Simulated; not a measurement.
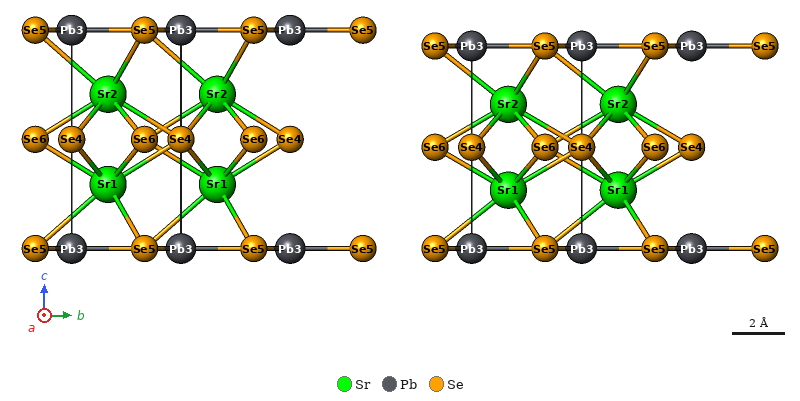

Two geometries of crystalline Sr₂PbSe₃ (built on the Ce2CuGe3-187 type type), drawn at one scale. One is the start of a relaxation, the other its converged end. Style: ball-and-stick. Shown: the cell of the calculation, repeated 1 × 2 × 1 with one cell outlined, along the a axis.

All numbers below come from DFT, r2SCAN+rVV10, plane waves, PAW. Set-up: plane-wave cutoff 500 eV; k-point mesh 6 × 6 × 4; occupations fermi dirac; smearing width 0.03 eV; no spin polarisation; cell and atoms relaxed; force threshold 0.01 eV/Å; at most 120 steps.

Which geometry has the lower energy?

The left one is the relaxed one. The largest moves relative to the cell, 0.047 Å, are those of Sr1 and Sr2. Sr2 goes along −c. Se and Pb stay in place. The drawn cell changes as follows: a = b 4.961 → 4.929 Å (−0.7 %), c 7.913 → 8.531 Å (+7.8 %); the volume changes by +6.4 %. Some distances before and after: Sr1–Sr2 3.355 → 3.523 Å, Sr1–Se5 3.660 → 3.790 Å, Sr1–Se4 3.319 → 3.347 Å, Pb3–Se5 2.864 → 2.846 Å. Among the angles between lasting bonds that change: Sr1–Se4–Sr2 60.7° → 63.5°. The space group stays P-6m2 (No. 187). The energy falls by 17.3 meV per atom in 5 accepted moves (6 points after the start). Largest force component: 0.0029 eV/Å at the start, 0.00024 eV/Å at the end. Pressure: 1.07 GPa at the start and 0.01 GPa at the end. At 1 point the geometry stayed and the basis and grid were re-selected for the new cell (energy shift of 0.2 meV per atom at most each time). Cost: 5.3 min on 2 threads of Intel(R) Xeon(R) Processor @ 2.50GHz (Skylake/Cascade Lake), with other jobs on the host, peak memory 1.2 GiB.
